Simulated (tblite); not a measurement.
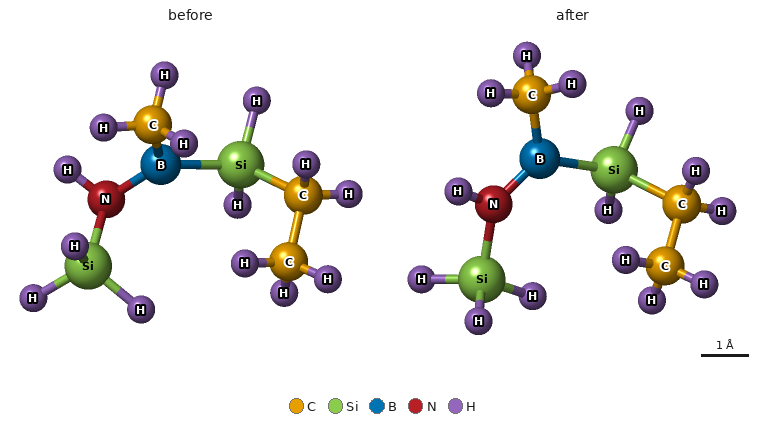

The structure of C3H14BNSi2 before (left) and after (right) a relaxation, at one scale.

The picture is a ball-and-stick view, seen face on.

These are results of tblite, GFN2-xTB geometry optimisation, gas phase, not measurements. 

Q: Describe what moved and what it gained.

A: The atom that moves furthest after the best rigid fit is an H atom (1.83 Å). By element the largest moves are H 1.83 Å, N 1.16 Å, C 0.68 Å, Si 0.61 Å, B 0.39 Å. Among the contacts that change: B–N 1.516 → 1.402 Å, N–Si 1.795 → 1.744 Å, C–Si 1.876 → 1.919 Å, B–Si 1.926 → 1.967 Å. Among the angles between lasting bonds that change: B–N–Si 109.1° → 135.0°, B–Si–H 109.5° → 117.9°, B–N–H 107.8° → 114.2°. Among other motions, groups turn about B–Si by about 35°. Over 168 geometry steps the energy falls by 25.7 kcal/mol. Cost: 2.2 s on 1 thread of Intel(R) Xeon(R) Platinum 8488C (shared host).
